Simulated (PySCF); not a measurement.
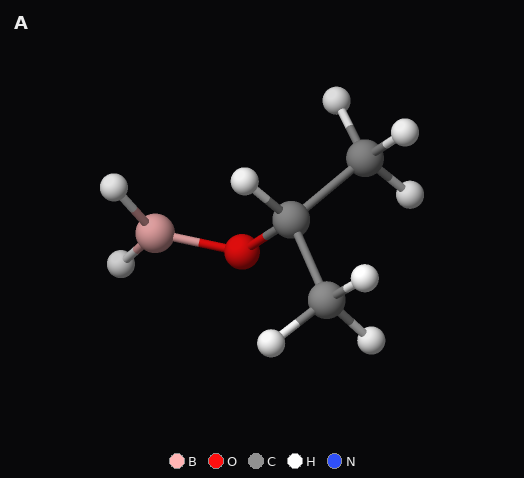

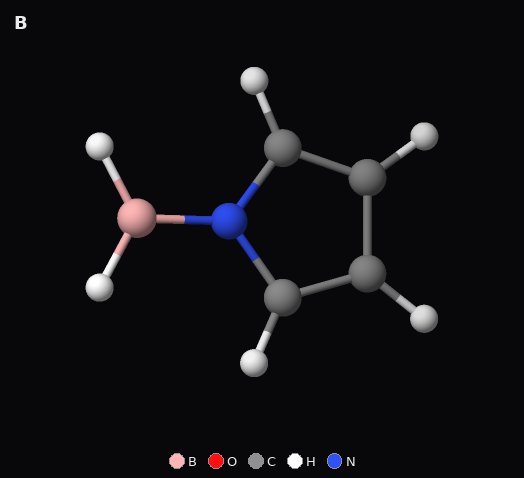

Two related species, optimised with PBE0-D3(BJ)/def2-SVP; properties computed with PySCF 2.14.0. Both: charge 0, singlet.

### Identify both.

A is C3H9BO (BOC(C)C), B is C4H6BN (Bn1cccc1).

Compare them. With PBE0/def2-TZVP: dipole moment (D), HOMO–LUMO gap (eV), HOMO energy (Kohn–Sham orbital) (eV), shielding of B (ppm), Hirshfeld charge of B (e), IAO charge of B (e). With PBE0-D3(BJ)/def2-SVP: mean B–H length (Å).

| quantity | A | B |
| --- | --- | --- |
| dipole moment (D) | 1.81 | 0.35 |
| HOMO–LUMO gap (eV) | 8.16 | 5.25 |
| HOMO energy (Kohn–Sham orbital) (eV) | −8.45 | −6.55 |
| shielding of B (ppm) | 58.0 | 56.8 |
| Hirshfeld charge of B (e) | 0.16 | 0.15 |
| IAO charge of B (e) | 0.13 | 0.05 |
| mean B–H length (Å) | 1.213 | 1.205 |

Each is one conformer, and no frequency run is at hand to confirm it as a minimum.

Wall-clock times with 12 to 14 atoms in the input: PBE0/def2-TZVP NMR shielding (2 runs), 22 to 24 s each; PBE0-D3(BJ)/def2-SVP geometry optimisation (2 runs), 32 to 41 s each. They ran on one thread of Arm Neoverse V1. This isn't a like-for-like benchmark. The hosts were shared with other jobs, which can slow a run.
